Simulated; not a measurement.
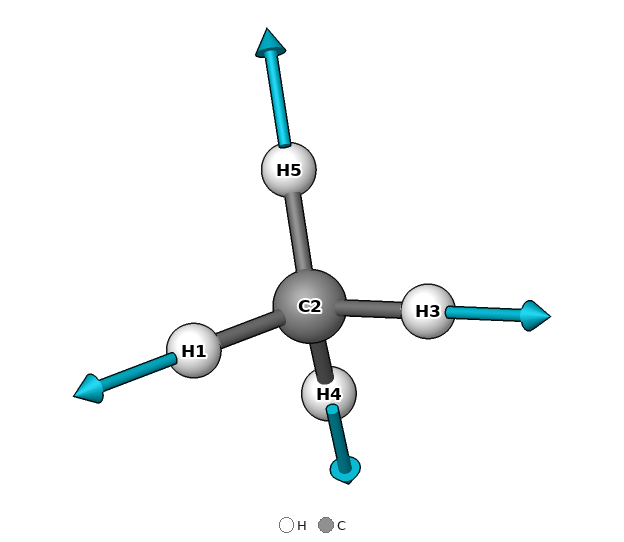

The arrows show one normal mode. Harmonic vibrations computed with RKS PBE0-D4/def2-TZVP at a stationary point of the same level.

Question: Describe the motion.

Answer: Mostly in-phase stretching of 4 C–H bonds.

Question: At what wavenumber does it lie?

Answer: 3047 cm⁻¹; it is mode 6 of 9 counted from the lowest.

Run time: the PBE0-D4/def2-TZVP vibrational analysis behind this (5 atoms in its input) took 1 s on 8 threads of Arm Neoverse V1. The host was shared, and the program was a development build.
